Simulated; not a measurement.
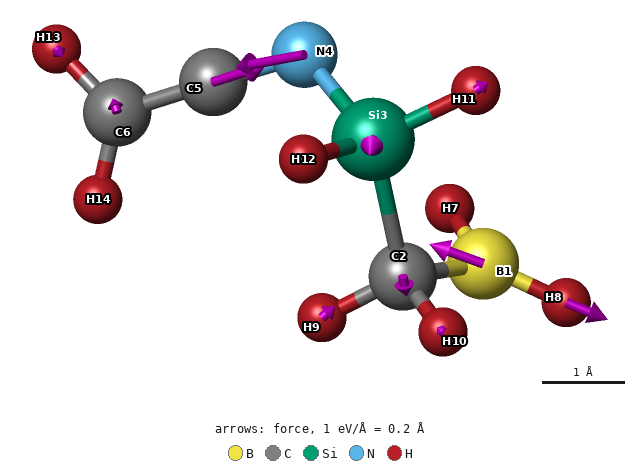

Starting geometry of C₃H₈BNSi (coarse preliminary run) with the computed forces as purple arrows. Style: ball-and-stick. Shown from a free direction.

The start comes from a force field.

Computed with an electronic-structure code, RKS PBE-D4/def2-SVP. Set-up: force threshold 0.03 eV/Å; at most 200 steps.

**Is this structure relaxed? If not, where do the atoms go?**

It isn't relaxed: the largest force vector, on N4, is 5.44 eV/Å. The final displacements have little in common with the starting forces (cosine between the two patterns 0.03). H7 moves most after the best rigid fit: 1.23 Å. By element the largest moves are H 1.23 Å, N 0.92 Å, C 0.58 Å, Si 0.38 Å, B 0.09 Å. Some distances before and after: B1–H8 1.119 → 1.220 Å, Si3–N4 1.700 → 1.769 Å, N4–C5 1.290 → 1.225 Å, Si3–H11 1.452 → 1.499 Å. Among the angles between lasting bonds that change: Si3–N4–C5 122.6° → 139.2°, B1–C2–Si3 110.5° → 103.1°, Si3–C2–H10 110.7° → 103.5°. Among other motions, groups turn about Si3–N4 by about 70°, B1–C2 by about 40°, C2–Si3 by about 25°. The energy falls by 93.4 kJ/mol in 30 accepted moves (35 points after the start). Largest force component: 4 eV/Å at the start, 0.02 eV/Å at the end. The line search rejected the trial steps at points 6, 13, 17, 19, 23 of the run, counted from 0. The forces were under the threshold at step 31 (counted from 0), but the run went on from there. Cost: 57 s on 4 threads of Arm Neoverse V1, on a shared host.
